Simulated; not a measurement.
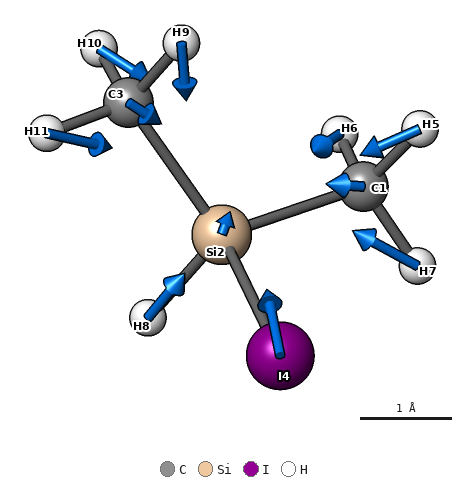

This is a relaxation of C₂H₇ISi. The starting structure is drawn; blue arrows show the displacements, 30 times their true length. The two geometries are superimposed by the best rigid fit.

The picture is a ball-and-stick view, seen at a tilt.

The start comes from PBE-D4/def2-SVP.

All numbers below come from RKS PBE0-D4/def2-TZVP.

The input:
```yaml
crystal:
  periodic: [false, false, false]
  atoms:
    - {symbol: C, position_ang: [-0.871201, 1.344200, -0.099460]}
    - {symbol: Si, position_ang: [-0.443846, -0.489393, -0.103529]}
    - {symbol: C, position_ang: [1.323684, -0.817437, 0.455976]}
    - {symbol: I, position_ang: [-0.712025, -1.355444, -2.422298]}
    - {symbol: H, position_ang: [-0.183244, 1.910450, -0.758807]}
    - {symbol: H, position_ang: [-0.783181, 1.749497, 0.930822]}
    - {symbol: H, position_ang: [-1.907932, 1.510091, -0.452771]}
    - {symbol: H, position_ang: [-1.419590, -1.263338, 0.740601]}
    - {symbol: H, position_ang: [2.047297, -0.281411, -0.190303]}
    - {symbol: H, position_ang: [1.457774, -0.464572, 1.500645]}
    - {symbol: H, position_ang: [1.557664, -1.899442, 0.419725]}
basis:
  gaussian: {orbitals: def2-TZVP}
hamiltonian: {xc: pbe0, dispersion: d4}
relax: {f_tol: 0.005, max_steps: 150}
```

Command:
```bash
dft run in.yaml --threads 4 --pin off --events-out ev --progress --plain --max-ram 10444MiB
```

### What did the optimiser do to the structure, and how much energy did it gain?

After 4 geometry steps the energy has fallen by 1.00 kcal/mol. Largest force component: 0.52 eV/Å at the start, 0.0044 eV/Å at the end. The atom that moves furthest after the best rigid fit is I4 (0.034 Å). By element the largest moves are I 0.034 Å, H 0.031 Å, C 0.017 Å, Si 0.009 Å. Near-neighbour distances that change, for instance: Si2–I4 2.490 → 2.461 Å, C1–Si2 1.883 → 1.862 Å, Si2–H8 1.505 → 1.486 Å, C1–H5 1.108 → 1.092 Å.

A run of the PBE0-D4/def2-TZVP relaxation behind this (11 atoms in its input) took 21 s of wall time on 4 threads of Arm Neoverse V2. The host was shared with other jobs. The program was a development build.
